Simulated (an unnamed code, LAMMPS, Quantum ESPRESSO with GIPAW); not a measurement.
# From 11B NMR to local structure in B14Mg4O25

The model is a borate glass of 43 atoms, B14Mg4O25, relaxed by DFT. Its 11B parameters were calculated by GIPAW (PBE, shifts against BF3·OEt2), field gradients by PAW.

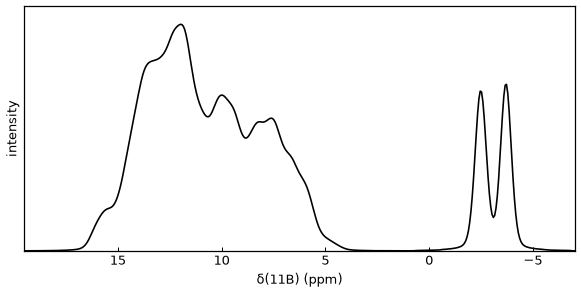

Simulated spectrum: 11B fast MAS, 20 T (273.3 MHz), central transition to second order, lines broadened by 0.6 ppm; rigid lattice, with dipolar and J couplings and satellite transitions left out. Well-separated maxima, weaker and overlapping ones left out (ppm: height): 12.0: 1.00, 10.0: 0.69, 7.6: 0.59, -2.5: 0.71, -3.7: 0.74.

| line | δ_iso (ppm) | span on the shift scale (ppm) | \|C_Q\| (MHz) | η_Q |
| --- | --- | --- | --- | --- |
| 1 | 16.8 | 27.1 | 2.69 | 0.21 |
| 2 | 15.7 | 24.7 | 2.86 | 0.23 |
| 3 | 15.1 | 25.3 | 2.41 | 0.35 |
| 4 | 14.9 | 16.5 | 2.28 | 0.36 |
| 5 | 14.3 | 34.2 | 2.28 | 0.50 |
| 6 | 13.8 | 53.3 | 2.08 | 0.70 |
| 7 | 12.7 | 37.2 | 2.32 | 0.36 |
| 8 | 12.3 | 29.6 | 2.49 | 0.39 |
| 9 | 10.9 | 23.2 | 2.36 | 0.26 |
| 10 | 10.6 | 28.2 | 2.25 | 0.42 |
| 11 | 8.8 | 36.2 | 2.17 | 0.57 |
| 12 | 8.3 | 11.7 | 2.21 | 0.21 |
| 13 | -2.3 | 16.8 | 0.65 | 0.84 |
| 14 | -3.6 | 10.8 | 0.47 | 0.70 |

**Question.** What surrounds the B atoms behind each line?

In the model: B[3]: lines 1, 2, 3, 4, 5, 6, 7, 8, 9, 10, 11, 12; B[4]: lines 13, 14. The classes stand apart in shift or in quadrupolar coupling.

| atom | surroundings | further | mean bond (Å) | bridge angle (°) | δ_iso (ppm) |
| --- | --- | --- | --- | --- | --- |
| B8 | B[3] | next 3 B | 1.385 | 125 | 16.8 |
| B5 | B[3] | next 3 B | 1.391 | 132 | 15.7 |
| B2 | B[3] | next 3 B | 1.386 | 130 | 15.1 |
| B13 | B[3] | next 2 B | 1.381 | 135 | 14.9 |
| B1 | B[3] | next 2 B | 1.380 | 141 | 14.3 |
| B7 | B[3] | next 2 B | 1.388 | 131 | 13.8 |
| B9 | B[3] | next 2 B | 1.374 | 142 | 12.7 |
| B12 | B[3] | next 2 B | 1.373 | 147 | 12.3 |
| B10 | B[3] | next 3 B | 1.377 | 137 | 10.9 |
| B4 | B[3] | next 3 B | 1.373 | 136 | 10.6 |
| B6 | B[3] | next 2 B | 1.367 | 156 | 8.8 |
| B14 | B[3] | next 3 B | 1.373 | 144 | 8.3 |
| B11 | B[4] | next 4 B | 1.485 | 130 | -2.3 |
| B3 | B[4] | next 4 B | 1.481 | 142 | -3.6 |

Higher coordination shields B: the mean shift drops by 16 ppm for each further neighbour. Planar BO3 has the far larger coupling (P_Q 2.4 against 0.6 MHz), which broadens its line and pulls it towards the narrow BO4 line, the more so the weaker the magnet. Over the 12 sites of class B[3], δ_iso falls with the mean bridging angle, by 0.25 ppm for each degree (correlation -0.76). A cell this small, quenched at 20 K/ps, samples local units but gives no reliable shares of them. Strain and the lack of motion tend to raise the couplings of tetrahedral and modifier sites above measured ones. The response used a single k-point, (¼, ¼, ¼). In tests on three oxide cells of about 25 atoms that left errors of 1 to 3.5 ppm on Si and Al, under 1 ppm on B, Li and H and 5 to 12 ppm on O (r.m.s., against a shifted 2×2×2 mesh); other nuclei were not tested. Spans missed by up to 10 ppm on Si and Al and by tens of ppm on O, so none are given for anions. The reference line of 11B has a scatter of 0.19 ppm.

Measured cost of this study's runs, whether or not they are used above (PBE, Mg4B14O25, 43 atoms), on shared hosts:

| program | run | k-mesh | cutoff | hardware | wall time |
| --- | --- | --- | --- | --- | --- |
| unnamed code | SCF and fields at the nuclei | 2×2×2 | 420 eV | 4 threads of Arm Neoverse V2 | 20 s |

Each time is that of one step. Some steps read the files of earlier runs, which need not all be listed here.

[Hosts, paths, dates, database ids (printed as entryN), source tags and the programs' standing remarks are cut or masked in the printed files.]

[Where a shifted k mesh is named, it is that of the shielding runs; field gradients and relaxations by the unnamed code can have run on the unshifted mesh.]

[This study's Quantum ESPRESSO runs used a patched development version (8.0dev).]
